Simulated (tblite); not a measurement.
**Frequency calculation, with input and output: Sn2Cl4**

The run: frequency calculation of Sn2Cl4 (Sn2(Cl)4). Method and program: GFN2-xTB harmonic vibrations, gas phase (tblite 0.8.0).

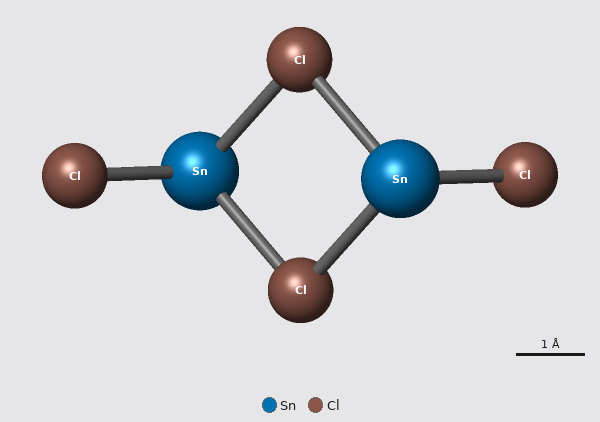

**Figure 1.** The structure (ball-and-stick view, seen on its broad side). Sticks mark near contacts.

**Input file**
```
{"job": {"kind": "ir", "xc": "GFN2-xTB", "basis": "xTB"}, "charge": 0, "multiplicity": 1}
Sn     0.108995     0.393516     1.949511
Cl    -2.072428    -0.196257     2.591480
Cl     0.530954    -1.597330     0.282880
Sn    -0.106580    -0.395708    -1.961433
Cl     2.070778     0.202888    -2.610162
Cl    -0.525464     1.596883    -0.295415
```

The first line tells a small driver script what to run in tblite; the rest is the geometry in Å.

Machine: 1 CPU thread, shared host.

Launched with:
```bash
OMP_NUM_THREADS=1 python <driver script> task.json out
```

**Output**
```
mode    cm-1     km/mol
  1      29.0      6.87
  2      56.8      5.65
  3      61.0      0.00
  4      90.2      0.00
  5      97.6      0.00
  6     113.4      9.31
  7     134.8      0.00
  8     191.2     35.73
  9     211.0    112.91
 10     217.0      0.00
 11     326.4     44.62
 12     327.1      0.67
ZPE 11.099  H(298)-E 41.527  G(298)-E -91.876 kJ/mol  S 447.44 J/(mol K)
```

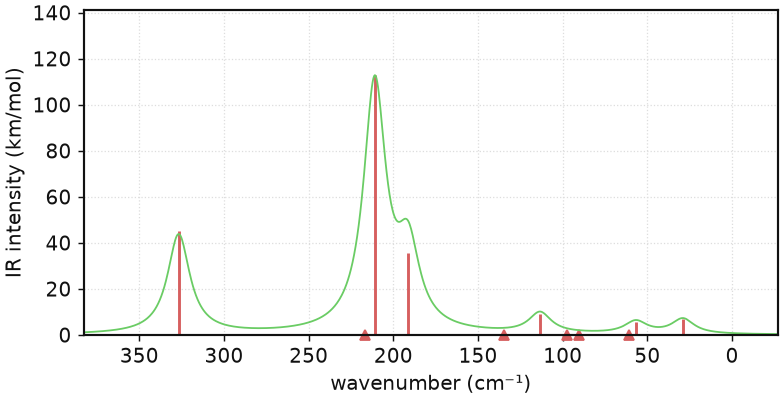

**Figure 2.** Harmonic infrared spectrum, unscaled: sticks (degenerate modes added up, dark ones marked on the axis) with a Lorentzian envelope of 16 cm⁻¹ full width, scaled to the tallest stick. 12 modes from 29 to 327 cm⁻¹, none imaginary. The strongest line is at 211 cm⁻¹ (113 km/mol). All modes, in cm⁻¹ (km/mol): 29 (6.9), 57 (5.7), 61 (0.0), 90 (0.0), 98 (0.0), 113 (9.3), 135 (0.0), 191 (36), 211 (113), 217 (0.0), 326 (45), 327 (0.7).

**Key numbers**

```json
{"quantity": "outcome", "value": "converged"}
{"quantity": "total energy", "value": "−619.1939 eV"}
{"quantity": "zero-point energy", "value": "2.6530 kcal/mol"}
{"quantity": "peak memory", "value": "0.18 GiB"}
```

Cost: the GFN2-xTB harmonic vibrations run behind this (6 atoms in its input) needed 0.5 s (wall time) on one thread of Intel Xeon Platinum 8375C. The machine was shared with other jobs, which can slow a run.
